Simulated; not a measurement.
# Random alloy of the diamond Si-Ge line, x = 0.625 (64 atoms): relaxation and levels of theory

Which bonds does the relaxation leave, and how do the Kohn-Sham gap, forces and pressure change with k-mesh and functional?

Calculated with an electronic-structure code: Kohn-Sham DFT, PBE, PAW (set soft_2), plane waves; cutoff 420 eV, Γ point, fermi-dirac smearing of 0.025 eV.

**The cell**

The cell holds 64 atoms: 24 Si and 40 Ge. Cell: a = 11.302 Å, b = 11.302 Å, c = 11.302 Å, α = 90.0°, β = 90.0°, γ = 90.0°. It derives from Si (diamond Si-Ge) and Ge, repeated 2×2×2. Diamond Si-Ge: 64 atoms, 40 of 64 Si sites given to Ge at random, cell and internal coordinates interpolated linearly between the end members (Vegard's rule); not relaxed, displaced by a Gaussian of 0.02 Å. Lattice constants are starting values near those of PBE.

Cell and atoms were relaxed with PBE. The walk converged after 3 steps by the program's count, with a largest force component of 0.0192 eV/Å; it began at an r.m.s. force component of 0.39 eV/Å. The edges went from 11.302, 11.302, 11.302 to 11.285, 11.290, 11.291 Å, and the volume from 22.556 to 22.476 Å³ an atom (-0.4 %).

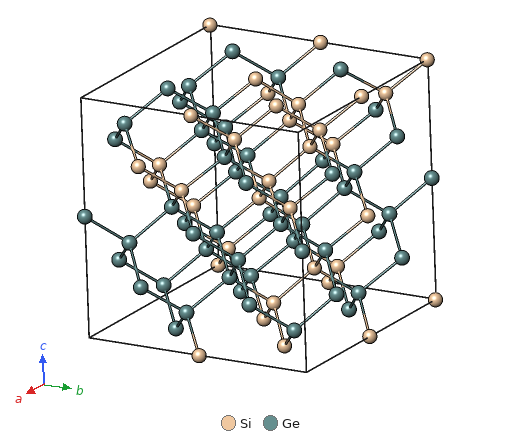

The relaxed cell. Bonds to atoms that aren't drawn are left out. Some periodic images of atoms are drawn too.

The input of the reference single point:

```yaml
crystal:
  lattice:
    - [11.28458, 0.00079, -0.00264]
    - [0.00079, 11.28963, -0.00178]
    - [-0.00264, -0.00178, 11.29112]
  atoms:
    - { symbol: Si, position: [0.00411, 0.99951, 0.99865] }
    - { symbol: Si, position: [0.12455, 0.12252, 0.12258] }
    - { symbol: Ge, position: [0.0018, 0.24818, 0.24652] }
    - { symbol: Ge, position: [0.12627, 0.37468, 0.37426] }
    [... 58 atom lines left out ...]
    - { symbol: Ge, position: [0.74755, 0.7505, 0.50487] }
    - { symbol: Si, position: [0.87347, 0.87312, 0.6276] }
kpoints:
  mp_grid: { grid: [1, 1, 1] }
hamiltonian:
  xc: pbe
scf:
  occupations: { method: fermi_dirac, width: 0.025 }
output:
  forces: true
  stress: true
  populations: true
  dos:
    method: { smearing: { sigma: 0.08 } }
    de: 0.05
    projected: { site_lists: { Ge: [Ge], Si: [Si] } }
  eigenvalues: true
  write_density: true
  write_potential: true
  volumetric_format: npy
```

**Bonds after relaxation**

Bonds by pair of elements; cutoffs follow the first minimum of g(r), held within bounds set by covalent radii, and pairs that aren't listed don't count as bonded:

```tsv
pair A-B	cutoff (Å)	bonds	mean length (Å)	spread (Å)	shortest (Å)	B about A	A about B
Ge-Ge	2.88	52	2.48	0.009	2.46	2.6	2.6
Ge-Si	2.83	56	2.43	0.008	2.42	1.4	2.33
Si-Si	2.83	20	2.39	0.007	2.37	1.67	1.67
```

How many atoms have how many bonded neighbours:

```tsv
element	mean	4
Ge	4	40
Si	4	24
```

**Levels of theory**

Single points at the relaxed geometry:

```
functional  k-mesh  Kohn-Sham gap (eV)  pressure (GPa)  r.m.s. force component (eV/Å)  SCF cycles     time
       PBE   1×1×1               0.363            0.00                          0.005           9     20 s
       PBE   2×2×2               0.369           -0.22                          0.016          10  3.3 min
     HSE06   1×1×1               1.064           -2.14                          0.035          27  6.1 min
    r2SCAN   1×1×1               0.634           -2.38                          0.038           8     47 s
    PBEsol   1×1×1               0.291           -2.48                          0.023           8     18 s
```

The gap is that between the highest filled and lowest empty Kohn-Sham level on the run's k-points. Cutoffs: 420 eV for PBE, HSE06 and PBEsol; 500 eV for r2SCAN. Times come from shared hosts and are rough.

**Findings**

The Kohn-Sham gap is 0.36 eV with PBE on the 1×1×1 mesh and 0.37 eV on 2×2×2. On the 1×1×1 mesh HSE06 changes the gap by +0.70 eV against PBE. Carrying that shift over to the 2×2×2 mesh gives 0.37 + 0.70 = 1.07 eV, an estimate that takes the shift to be alike at all k-points. On the reference's mesh the gap changes with r2SCAN by +0.27 eV and PBEsol by -0.07 eV. Against the reference the pressure changes with HSE06 by -2.1 GPa, r2SCAN by -2.4 GPa and PBEsol by -2.5 GPa; a negative change means a smaller volume than PBE would take. The denser mesh moves the energy by -119.9 meV/atom and the pressure by -0.22 GPa, so the reference mesh, on which the relaxation ran, isn't converged.

Limits: All single points share the geometry relaxed with PBE. One random arrangement of the atoms on their sites. In some runs the program notes that it cut back its work space to fit the memory limit, the exchange threshold is loose for the stress and the SCF threshold is loose for the stress. Spin–orbit coupling is left out; it splits the top valence bands of compounds with Ge, As, Se, Sb or Te and narrows their gaps.

Wall times in the study that this comes from, which may hold more runs than are used here (Si3Ge5, 64 atoms), all on 4 threads of Arm Neoverse V2, shared host:

| run | level | k-mesh | cutoff | wall time |
| --- | --- | --- | --- | --- |
| SCF | PBE | 1×1×1 | 420 eV | 11 s |
| cell relaxation | PBE | 1×1×1 | 420 eV | 46 s |
| SCF and DOS | PBE | 1×1×1 | 420 eV | 20 s |
| SCF and DOS | PBE | 2×2×2 | 420 eV | 3.3 min |
| SCF and DOS | HSE06 | 1×1×1 | 420 eV | 6.1 min |
| SCF and DOS | r2SCAN | 1×1×1 | 500 eV | 47 s |
| SCF and DOS | PBEsol | 1×1×1 | 420 eV | 18 s |

[Logs are printed without paths, hosts, clocks, repeated set-up lines and the standing remarks that a program may print on its own settings, such as how far it seeks lower states.]

[Hosts, paths, dates, database ids (printed as entryN), source tags and the programs' standing remarks are cut or masked in the printed files.]
